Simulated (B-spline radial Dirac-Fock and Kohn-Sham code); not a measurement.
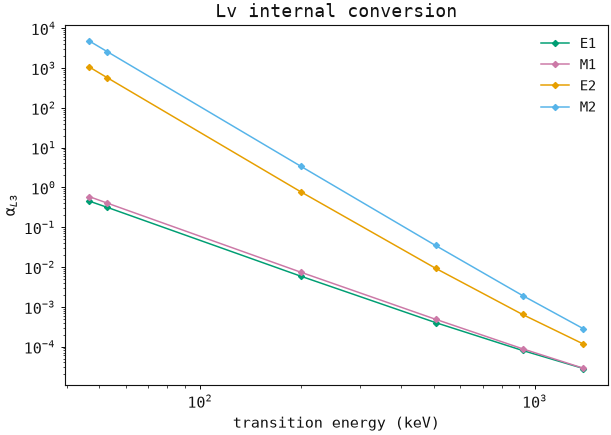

L3-subshell internal conversion coefficients against transition energy, at the marked points and joined by straight lines (also across edges). System: livermorium (Z = 116). The calculation used a Dirac–Hartree–Slater potential of the neutral atom, no hole, surface-current nucleus (a B-spline radial code).

How do the multipoles rank at 1400 keV?

M2 (2.81 × 10⁻⁴), E2 (1.16 × 10⁻⁴), M1 (2.86 × 10⁻⁵), E1 (2.82 × 10⁻⁵).
